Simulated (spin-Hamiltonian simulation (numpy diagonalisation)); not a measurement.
# Tetrahedral Co²⁺: spin levels against field

Levels of a spin Hamiltonian for high-spin Co²⁺ in a tetrahedral site with the field along y. Spin S = 3/2; g = 2.1493, 2.1888 and 2.1743 along x, y and z; D = 5210 MHz; E = 521 MHz.

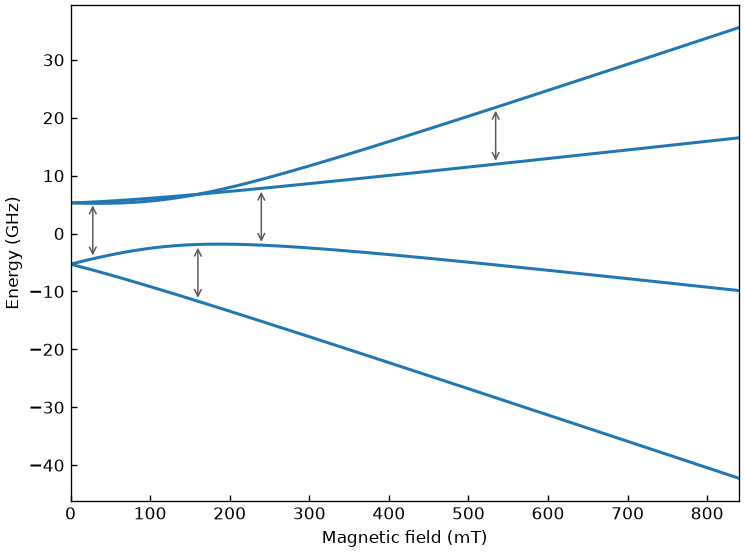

The diagram has 4 levels: 2S + 1 = 4 for the electron spin; the nucleus is left out. At zero field they fall into two groups, 10600 MHz apart. The splitting is the zero-field splitting of the electron spin. Arrows mark the allowed transitions at 9.8 GHz: 28.0 mT, 160.1 mT, 239.8 mT and 534.2 mT. Levels 2 and 3, counted from below, come closest at 111 mT, where 8120 MHz still part them. Levels 3 and 4, counted from below, cross at 160 mT.

Values given without a source come from calculations.
